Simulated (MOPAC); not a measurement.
# Frequency calculation, with input and output: GaNH$_{3}$Br

System: GaNH$_{3}$Br.
Method: PM7-, closed shell (MOPAC 23.2.5).

The geometry was optimised with PM7-.

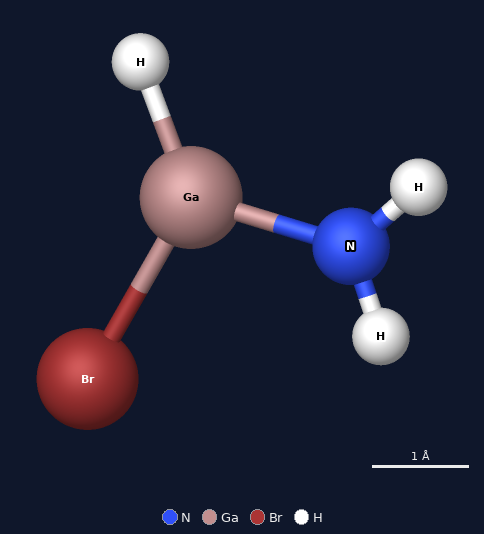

**Figure 1.** The structure as given in the input (ball-and-stick view, seen at a tilt). Sticks mark near contacts.

## Input file (run.mop)
```
PM7- THERMO(200,600,200) FORCE AUX(PRECISION=6) T=10M THREADS=1
BrGaH3N frequencies
[NH2][GaH][Br]
N -0.520469 1 0.139425 1 -0.810136 1
Ga 0.360364 1 0.077882 1 0.776535 1
Br 1.558334 1 -1.845000 1 0.757590 1
H -1.128622 1 0.868874 1 -1.086830 1
H -0.445996 1 -0.563623 1 -1.504550 1
H 0.284789 1 1.118953 1 1.868586 1
```

Run on 1 thread of Intel Xeon @ 2.90GHz (Ice Lake), 64 GiB of memory available, shared host.

Launch command:
```bash
mopac run.mop
```

## The program's output
```
MOPAC v23.2.5
PM7- CALCULATION RESULTS

 *  PM7        - The PM7 Hamiltonian to be used
 *  FORCE      - FORCE CALCULATION SPECIFIED
 *  THREADS=1  - MULTI-THREADING NOT USED
 *  AUX        - OUTPUT AUXILIARY INFORMATION
 *  THERMO     - THERMODYNAMIC QUANTITIES TO BE CALCULATED
PM7- THERMO(200,600,200) FORCE AUX(PRECISION=6) T=10M THREADS=1
 BrGaH3N frequencies
 [NH2][GaH][Br]
   ATOM   CHEMICAL          X               Y               Z
  NUMBER   SYMBOL      (ANGSTROMS)     (ANGSTROMS)     (ANGSTROMS)

     1       N         -0.52046900  *   0.13942500  *  -0.81013600  *
     2      Ga          0.36036400  *   0.07788200  *   0.77653500  *
     3      Br          1.55833400  *  -1.84500000  *   0.75759000  *
     4       H         -1.12862200  *   0.86887400  *  -1.08683000  *
     5       H         -0.44599600  *  -0.56362300  *  -1.50455000  *
     6       H          0.28478900  *   1.11895300  *   1.86858600  *

          CARTESIAN COORDINATES

    NO.       ATOM           X           Y           Z

     1         N         -0.5205      0.1394     -0.8101
     2        Ga          0.3604      0.0779      0.7765
     3        Br          1.5583     -1.8450      0.7576
     4         H         -1.1286      0.8689     -1.0868
     5         H         -0.4460     -0.5636     -1.5046
     6         H          0.2848      1.1190      1.8686

           Empirical Formula: H3 N Ga Br  =     6 atoms

      MOLECULAR POINT GROUP   :   Cs

      RHF CALCULATION, NO. OF DOUBLY OCCUPIED LEVELS = 9

          HEAT OF FORMATION =     -28.263215 KCALS/MOLE

          CARTESIAN COORDINATE DERIVATIVES

   NUMBER  ATOM         X            Y            Z

     1       N     -0.022149    -0.012200     0.009459
     2      Ga      0.009582     0.007469     0.034911
     3      Br     -0.006866     0.017175    -0.017332
     4       H     -0.019313     0.004789    -0.022707
     5       H      0.033881    -0.005184     0.006778
     6       H      0.004865    -0.012049    -0.011109

 DIPOLE           X         Y         Z       TOTAL
 POINT-CHG.     0.504    -3.588    -0.002     3.623
 HYBRID        -1.367     0.426    -0.000     1.432
 SUM           -0.863    -3.162    -0.002     3.278

          GRADIENT NORM =   0.07185

          MOLECULAR WEIGHT =  166.67

          ROTATIONAL CONSTANTS IN CM(-1)

          A =    0.41253881   B =    0.06772724   C =    0.05817633

           PRINCIPAL MOMENTS OF INERTIA IN UNITS OF 10**(-40)*GRAM-CM**2

          A =       67.8548   B =      413.3160   C =      481.1708

          ORIENTATION OF MOLECULE IN FORCE CALCULATION

    NO.       ATOM         X         Y         Z

     1          N      -1.9418   -1.0360    0.0000
     2         Ga      -0.1260   -1.0360    0.0000
     3         Br       0.5038    1.1403    0.0000
     4          H      -2.5033   -1.8504   -0.0023
     5          H      -2.4886   -0.2096    0.0011
     6          H       0.7563   -2.2623   -0.0009

    FIRST DERIVATIVES WILL BE USED IN THE CALCULATION OF SECOND DERIVATIVES

          ESTIMATED TIME TO COMPLETE CALCULATION =        0.14 SECONDS

    FOR POINT-GROUP Cs   THERE ARE   2 UNIQUE SYMMETRY FUNCTIONS.

 STEP:   1 TIME =     0.01 SECS, INTEGRAL =      0.01 TIME LEFT:    599.99
 STEP:   2 TIME =     0.00 SECS, INTEGRAL =      0.01 TIME LEFT:    599.98
 STEP:   3 TIME =     0.00 SECS, INTEGRAL =      0.02 TIME LEFT:    599.98
 STEP:   4 TIME =     0.00 SECS, INTEGRAL =      0.02 TIME LEFT:    599.98
 STEP:   5 TIME =     0.00 SECS, INTEGRAL =      0.02 TIME LEFT:    599.97
 STEP:   6 TIME =     0.00 SECS, INTEGRAL =      0.03 TIME LEFT:    599.97
 STEP:   7 TIME =     0.00 SECS, INTEGRAL =      0.03 TIME LEFT:    599.96
 STEP:   8 TIME =     0.00 SECS, INTEGRAL =      0.04 TIME LEFT:    599.96
 STEP:   9 TIME =     0.00 SECS, INTEGRAL =      0.04 TIME LEFT:    599.96
 STEP:  10 TIME =     0.00 SECS, INTEGRAL =      0.04 TIME LEFT:    599.96
 STEP:  11 TIME =     0.00 SECS, INTEGRAL =      0.04 TIME LEFT:    599.96
 STEP:  12 TIME =     0.00 SECS, INTEGRAL =      0.04 TIME LEFT:    599.96
 STEP:  13 TIME =     0.00 SECS, INTEGRAL =      0.04 TIME LEFT:    599.96
 STEP:  14 TIME =     0.00 SECS, INTEGRAL =      0.04 TIME LEFT:    599.96
 STEP:  15 TIME =     0.00 SECS, INTEGRAL =      0.04 TIME LEFT:    599.96
 STEP:  16 TIME =     0.00 SECS, INTEGRAL =      0.04 TIME LEFT:    599.96
 STEP:  17 TIME =     0.00 SECS, INTEGRAL =      0.04 TIME LEFT:    599.96
 STEP:  18 TIME =     0.00 SECS, INTEGRAL =      0.04 TIME LEFT:    599.95

(To convert to Hartree/Bohr^2, multiply by (10^(-21) x N x a0^2)/(4.184 x 627.51) =  0.0642)

           FORCE MATRIX IN MILLIDYNES/ANGSTROM

                  N  1      Ga  2      Br  3       H  4       H  5       H  6
 ------------------------------------------------------------------------------
     N    1   9.714027
    Ga    2   3.374725   7.823210
    Br    3   0.216408   2.190858   2.459480
     H    4   4.075563   0.463141   0.037260   4.611555
     H    5   4.068028   0.484004   0.023687   0.663765   4.598874
     H    6   0.136841   3.792808   0.146384   0.008607   0.051573   3.908757

          HEAT OF FORMATION =     -28.263215 KCALS/MOLE

          ZERO POINT ENERGY      19.788 KCAL/MOL

           NORMAL COORDINATE ANALYSIS (Total motion = 1 Angstrom)

   Root No.       1         2         3         4         5         6         7         8

                 1 A'      2 A'      1 A"      2 A"      3 A"      3 A'      4 A'      5 A'

                 145.7     325.9     335.8     397.9     523.8     567.2     740.5     906.5

           1    0.0379    0.0537   -0.0000    0.0000   -0.0000    0.0082    0.2883   -0.0042
           2    0.1983    0.0221    0.0000   -0.0000    0.0000    0.0116    0.0024    0.0691
           3   -0.0000    0.0000   -0.0019    0.0697   -0.0292    0.0000    0.0000    0.0000
           4    0.0396    0.0599   -0.0000   -0.0000   -0.0000   -0.0130   -0.0630    0.0002
           5   -0.0340    0.2436    0.0000    0.0000    0.0000   -0.0039    0.0004   -0.0087
           6    0.0000   -0.0000   -0.0101   -0.0138   -0.0100    0.0000   -0.0000   -0.0000
           7   -0.0417   -0.0624    0.0000    0.0000    0.0000    0.0014   -0.0007   -0.0003
           8   -0.0112   -0.2166   -0.0000   -0.0000   -0.0000   -0.0060    0.0001    0.0002
           9   -0.0000   -0.0000    0.0050    0.0024    0.0018   -0.0000    0.0000    0.0000
          10   -0.0835    0.1851    0.0000   -0.0000    0.0000   -0.0495    0.2868    0.3742
          11    0.2831   -0.0682   -0.0000    0.0000   -0.0000    0.0540   -0.0129   -0.2125
          12   -0.0000    0.0000    0.5058   -0.2941    0.1114    0.0000    0.0000    0.0000
          13    0.1575   -0.0801   -0.0000   -0.0000    0.0000    0.0724    0.2400   -0.3718
          14    0.2798   -0.0710    0.0000    0.0000   -0.0000    0.0589   -0.0149   -0.1979
          15   -0.0000    0.0000   -0.3266   -0.2647    0.4032    0.0000    0.0000    0.0001
          16   -0.0304   -0.0541    0.0000    0.0000    0.0000    0.6463   -0.1145    0.0604
          17   -0.0810    0.1520   -0.0000   -0.0000   -0.0000    0.4706   -0.0368    0.0359
          18    0.0000   -0.0000    0.1505    0.3553    0.4444    0.0000   -0.0000   -0.0001

   Root No.       9        10        11        12

                 6 A'      7 A'      8 A'      9 A'

                1645.6    2580.9    2812.3    2859.9

           1   -0.0520   -0.0002    0.0019   -0.0332
           2   -0.0007   -0.0001   -0.0535   -0.0035
           3    0.0000   -0.0000    0.0000    0.0000
           4   -0.0007    0.0082    0.0001   -0.0004
           5    0.0002   -0.0111   -0.0003   -0.0001
           6   -0.0000    0.0000   -0.0000    0.0000
           7   -0.0001    0.0000    0.0000   -0.0000
           8   -0.0000   -0.0002    0.0000    0.0000
           9    0.0000   -0.0000   -0.0000   -0.0000
          10    0.3826   -0.0021    0.2621    0.2697
          11   -0.2600   -0.0061    0.3491    0.4391
          12    0.0000   -0.0000    0.0000    0.0000
          13    0.3983    0.0042   -0.2931    0.2239
          14    0.2628   -0.0017    0.4114   -0.3891
          15    0.0000   -0.0000    0.0001   -0.0000
          16   -0.0049   -0.5694   -0.0031   -0.0008
          17   -0.0056    0.7912    0.0032    0.0017
          18   -0.0000    0.0001   -0.0000    0.0000

           MASS-WEIGHTED COORDINATE ANALYSIS (NORMAL COORDINATES)

   Root No.       1         2         3         4         5         6         7         8

                 1 A'      2 A'      1 A"      2 A"      3 A"      3 A'      4 A'      5 A'

                 145.7     325.9     335.8     397.9     523.8     567.2     740.5     906.5

           1    0.1348    0.0687   -0.0000    0.0000   -0.0000    0.0375    0.8538   -0.0234
           2    0.7047    0.0282    0.0000   -0.0000    0.0000    0.0527    0.0071    0.3888
           3   -0.0000    0.0000   -0.0111    0.4305   -0.1742    0.0000    0.0000    0.0002
           4    0.3138    0.1709   -0.0000   -0.0000   -0.0000   -0.1317   -0.4164    0.0028
           5   -0.2697    0.6948    0.0000    0.0000    0.0000   -0.0395    0.0025   -0.1092
           6    0.0000   -0.0000   -0.1343   -0.1904   -0.1329    0.0000   -0.0000   -0.0001
           7   -0.3543   -0.1904    0.0000    0.0000    0.0000    0.0156   -0.0053   -0.0034
           8   -0.0947   -0.6614   -0.0000   -0.0000   -0.0000   -0.0652    0.0005    0.0027
           9   -0.0000   -0.0000    0.0712    0.0355    0.0249   -0.0000    0.0000    0.0000
          10   -0.0796    0.0635    0.0000   -0.0000    0.0000   -0.0604    0.2278    0.5645
          11    0.2698   -0.0234   -0.0000    0.0000   -0.0000    0.0659   -0.0102   -0.3206
          12   -0.0000    0.0000    0.8055   -0.4875    0.1780    0.0000    0.0000    0.0001
          13    0.1502   -0.0275   -0.0000   -0.0000    0.0000    0.0883    0.1907   -0.5608
          14    0.2667   -0.0243    0.0000    0.0000   -0.0000    0.0719   -0.0118   -0.2986
          15   -0.0000    0.0000   -0.5201   -0.4388    0.6444    0.0000    0.0000    0.0001
          16   -0.0290   -0.0186    0.0000    0.0000    0.0000    0.7886   -0.0910    0.0911
          17   -0.0772    0.0521   -0.0000   -0.0000   -0.0000    0.5741   -0.0292    0.0541
          18    0.0000   -0.0000    0.2397    0.5890    0.7102    0.0000   -0.0000   -0.0001

   Root No.       9        10        11        12

                 6 A'      7 A'      8 A'      9 A'

                1645.6    2580.9    2812.3    2859.9

           1   -0.2801   -0.0006    0.0103   -0.1783
           2   -0.0038   -0.0004   -0.2864   -0.0186
           3    0.0001   -0.0001    0.0001    0.0000
           4   -0.0080    0.0693    0.0010   -0.0054
           5    0.0025   -0.0941   -0.0034   -0.0011
           6   -0.0001    0.0001   -0.0000    0.0001
           7   -0.0011    0.0004    0.0003   -0.0000
           8   -0.0003   -0.0015    0.0000    0.0005
           9    0.0001   -0.0000   -0.0000   -0.0001
          10    0.5525   -0.0022    0.3761    0.3882
          11   -0.3755   -0.0062    0.5010    0.6321
          12    0.0000   -0.0000    0.0001    0.0000
          13    0.5753    0.0043   -0.4206    0.3223
          14    0.3796   -0.0017    0.5903   -0.5600
          15    0.0001   -0.0000    0.0001   -0.0000
          16   -0.0071   -0.5801   -0.0044   -0.0011
          17   -0.0080    0.8061    0.0046    0.0024
          18   -0.0001    0.0001   -0.0000    0.0000

          DESCRIPTION OF VIBRATIONS

 VIBRATION          1    1A'         ATOM PAIR     ENERGY CONTRIBUTION    RADIAL
 FREQUENCY           145.74         N 1 -- Ga2         +39.6% (450.7%)      3.3%
 TRANSITION DIPOLE   0.2622         N 1 -- H 5         +30.7% (396.8%)     72.7%
 TRAVEL (Ang.)       0.2532         N 1 -- H 4         +25.8% (363.9%)     97.9%
 REDUCED MASS        7.2151         Ga2 -- Br3          +2.5% (113.0%)      0.1%
 EFFECTIVE MASS    222.4299
 FORCE CONSTANT      0.0903

 VIBRATION          2    2A'         ATOM PAIR     ENERGY CONTRIBUTION    RADIAL
 FREQUENCY           325.89         Ga2 -- Br3         +54.5% (110.3%)    100.0%
 TRANSITION DIPOLE   3.0757         N 1 -- Ga2         +23.4% ( 72.3%)      2.3%
 TRAVEL (Ang.)       0.0756         Ga2 -- H 6         +15.3% ( 58.3%)     37.6%
 REDUCED MASS       36.1966         N 1 -- H 5          +3.8% ( 29.3%)      0.7%
 EFFECTIVE MASS     85.4593
 FORCE CONSTANT      2.2649

 VIBRATION          3    1A"         ATOM PAIR     ENERGY CONTRIBUTION    RADIAL
 FREQUENCY           335.81         N 1 -- H 4         +55.8% ( 83.3%)      0.0%
 TRANSITION DIPOLE   0.1917         N 1 -- H 5         +33.3% ( 64.3%)      0.0%
 TRAVEL (Ang.)       0.6178         Ga2 -- H 6         +10.5% ( 36.2%)      0.0%
 REDUCED MASS        0.5261         Ga2 -- Br3          +0.2% (  5.1%)      0.0%
 EFFECTIVE MASS      1.4881
 FORCE CONSTANT      0.0350

 VIBRATION          4    2A"         ATOM PAIR     ENERGY CONTRIBUTION    RADIAL
 FREQUENCY           397.95         Ga2 -- H 6         +39.0% ( 71.3%)      0.0%
 TRANSITION DIPOLE   1.6753         N 1 -- H 5         +30.7% ( 63.3%)      0.0%
 TRAVEL (Ang.)       0.4635         N 1 -- H 4         +25.9% ( 58.1%)      0.0%
 REDUCED MASS        0.7886         N 1 -- Ga2          +4.1% ( 23.2%)      0.0%
 EFFECTIVE MASS      3.2128
 FORCE CONSTANT      0.0736

 VIBRATION          5    3A"         ATOM PAIR     ENERGY CONTRIBUTION    RADIAL
 FREQUENCY           523.84         Ga2 -- H 6         +53.4% ( 63.3%)      0.0%
 TRANSITION DIPOLE   0.8742         N 1 -- H 5         +42.3% ( 56.4%)      0.0%
 TRAVEL (Ang.)       0.5256         N 1 -- H 4          +3.7% ( 16.6%)      0.0%
 REDUCED MASS        0.4659         N 1 -- Ga2          +0.5% (  6.2%)      0.0%
 EFFECTIVE MASS      1.5012
 FORCE CONSTANT      0.0753

 VIBRATION          6    3A'         ATOM PAIR     ENERGY CONTRIBUTION    RADIAL
 FREQUENCY           567.19         Ga2 -- H 6         +87.5% ( 98.7%)      0.1%
 TRANSITION DIPOLE   0.4884         N 1 -- H 5          +5.5% ( 24.8%)      4.9%
 TRAVEL (Ang.)       0.3557         N 1 -- H 4          +4.3% ( 21.8%)     20.5%
 REDUCED MASS        0.9394         N 1 -- Ga2          +2.1% ( 15.3%)     77.1%
 EFFECTIVE MASS      1.9249
 FORCE CONSTANT      0.1781

 VIBRATION          7    4A'         ATOM PAIR     ENERGY CONTRIBUTION    RADIAL
 FREQUENCY           740.47         N 1 -- Ga2         +43.8% (120.0%)    100.0%
 TRANSITION DIPOLE   2.0065         N 1 -- H 5         +27.3% ( 94.8%)     27.9%
 TRAVEL (Ang.)       0.0977         N 1 -- H 4         +26.5% ( 93.5%)     34.8%
 REDUCED MASS        9.5432         Ga2 -- Br3          +1.3% ( 20.9%)      7.5%
 EFFECTIVE MASS     23.3760
 FORCE CONSTANT      3.0829

 VIBRATION          8    5A'         ATOM PAIR     ENERGY CONTRIBUTION    RADIAL
 FREQUENCY           906.50         N 1 -- H 4         +47.3% (100.3%)      7.4%
 TRANSITION DIPOLE   0.7814         N 1 -- H 5         +45.2% ( 98.0%)     10.1%
 TRAVEL (Ang.)       0.3318         N 1 -- Ga2          +7.1% ( 38.8%)      0.3%
 REDUCED MASS        0.6757         Ga2 -- H 6          +0.3% (  7.6%)     19.0%
 EFFECTIVE MASS      3.2689
 FORCE CONSTANT      0.3271

 VIBRATION          9    6A'         ATOM PAIR     ENERGY CONTRIBUTION    RADIAL
 FREQUENCY          1645.57         N 1 -- H 5         +50.3% ( 60.8%)      2.6%
 TRANSITION DIPOLE   0.5292         N 1 -- H 4         +46.3% ( 58.3%)      3.3%
 TRAVEL (Ang.)       0.2822         N 1 -- Ga2          +3.4% ( 15.8%)     99.9%
 REDUCED MASS        0.5144
 EFFECTIVE MASS      1.6246
 FORCE CONSTANT      0.8208

 VIBRATION         10    7A'         ATOM PAIR     ENERGY CONTRIBUTION    RADIAL
 FREQUENCY          2580.89         Ga2 -- H 6         +99.9% (100.0%)    100.0%
 TRANSITION DIPOLE   0.1989
 TRAVEL (Ang.)       0.1622
 REDUCED MASS        0.9934
 EFFECTIVE MASS      1.2271
 FORCE CONSTANT      3.8988

 VIBRATION         11    8A'         ATOM PAIR     ENERGY CONTRIBUTION    RADIAL
 FREQUENCY          2812.33         N 1 -- H 5         +56.3% ( 76.9%)     98.4%
 TRANSITION DIPOLE   0.9825         N 1 -- H 4         +42.9% ( 67.2%)     97.2%
 TRAVEL (Ang.)       0.2131         N 1 -- Ga2          +0.8% (  9.0%)      0.1%
 REDUCED MASS        0.5279
 EFFECTIVE MASS      1.5207
 FORCE CONSTANT      2.4599

 VIBRATION         12    9A'         ATOM PAIR     ENERGY CONTRIBUTION    RADIAL
 FREQUENCY          2859.88         N 1 -- H 4         +57.1% ( 74.2%)     98.7%
 TRANSITION DIPOLE   0.9171         N 1 -- H 5         +42.6% ( 64.0%)     97.4%
 TRAVEL (Ang.)       0.2182         N 1 -- Ga2          +0.4% (  5.8%)     99.0%
 REDUCED MASS        0.4954
 EFFECTIVE MASS      1.2099
 FORCE CONSTANT      2.3872

      SYMMETRY NUMBER FOR POINT-GROUP Cs  =  1

          SYSTEM IS A GROUND STATE

 [NH2][GaH][Br]
 BrGaH3N frequencies

          MOLECULE IS NOT LINEAR

          THERE ARE 12 GENUINE VIBRATIONS IN THIS SYSTEM
          THIS THERMODYNAMICS CALCULATION IS LIMITED TO
          MOLECULES WHICH HAVE NO INTERNAL ROTATIONS

                    CALCULATED THERMODYNAMIC PROPERTIES
                                          *
   TEMP. (K)   PARTITION FUNCTION   H.O.F.    ENTHALPY  HEAT CAPACITY ENTROPY
                                   KCAL/MOL   CAL/MOLE    CAL/K/MOL  CAL/K/MOL

 298.00  VIB.     0.4415D+01                  1421.0444    10.1968     7.7195
         ROT.     0.1310D+06                   888.2803     2.9808    26.3966
         INT.     0.5785D+06                  2309.3247    13.1777    34.1162
         TRA.     0.2080D+28                  1480.4672     4.9680    41.2385
         TOT.                      -28.263    3789.7919    18.1457    75.3547

 200.00  VIB.     0.2078D+01                   564.2203     7.0559     4.2747
         ROT.     0.7205D+05                   596.1613     2.9808    25.2080
         INT.     0.1497D+06                  1160.3816    10.0367    29.4826
         TRA.     0.1144D+28                   993.6021     4.9680    39.2574
         TOT.                      -29.899    2153.9837    15.0047    68.7400

 400.00  VIB.     0.1011D+02                  2575.8349    12.3018    11.0371
         ROT.     0.2038D+06                  1192.3226     2.9808    27.2741
         INT.     0.2060D+07                  3768.1575    15.2826    38.3112
         TRA.     0.3235D+28                  1987.2043     4.9680    42.7009
         TOT.                      -26.298    5755.3617    20.2506    81.0121

 600.00  VIB.     0.4811D+02                  5317.6714    14.9170    16.5601
         ROT.     0.3744D+06                  1788.4838     2.9808    28.4827
         INT.     0.1801D+08                  7106.1552    17.8978    45.0428
         TRA.     0.5943D+28                  2980.8064     4.9680    44.7153
         TOT.                      -21.966   10086.9616    22.8658    89.7581

   *: NOTE: HEATS OF FORMATION ARE RELATIVE TO THE
            ELEMENTS IN THEIR STANDARD STATE AT 298K
              (=  Standard Enthalpy of Formation).

            Hvib:  Zero-point energy is not included.
                   frequencies of less than zero cm-1 are not included.
            Hrot = (3/2)RT
            Htra = (3/2)RT + pV = (5/2)RT

            Heat capacity is Cp, not Cv

           FORCE CONSTANT IN CARTESIAN COORDINATES (Millidynes/A)

    ATOM   CHEMICAL       X               Y               Z
   NUMBER   SYMBOL  FORCE CONSTANT  FORCE CONSTANT  FORCE CONSTANT

      1       N        7.218041        6.496411        0.311461
      2      Ga        5.680578        5.023285        0.514051
      3      Br        0.311344        2.261804        0.045197
      4       H        2.060705        3.398439        0.070928
      5       H        2.035045        3.437320        0.103883
      6       H        1.456750        2.635339        0.118915

 *                    *
 * JOB ENDED NORMALLY *
 *                    *

 TOTAL JOB TIME:             0.09 SECONDS

 == MOPAC DONE ==
```

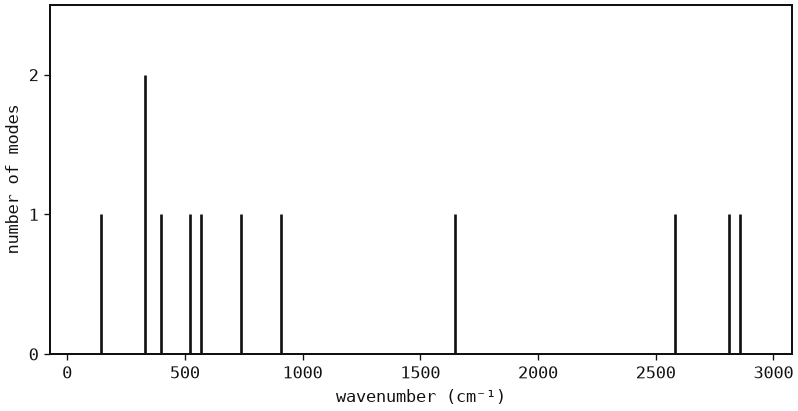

**Figure 2.** Harmonic vibrational wavenumbers from the force constants; neighbouring modes closer than 12 cm⁻¹ are counted in one stick. 12 modes from 146 to 2860 cm⁻¹, none imaginary.

## Results in brief

- outcome: converged
- heat of formation: −28.26 kcal/mol
- basis functions: 20
- zero-point energy: 0.031535 hartree
- wavenumbers, lowest and highest: 146 and 2860 cm⁻¹
- peak memory: 0.086 GiB

## Notes

MOPAC's energies along a path are heats of formation.
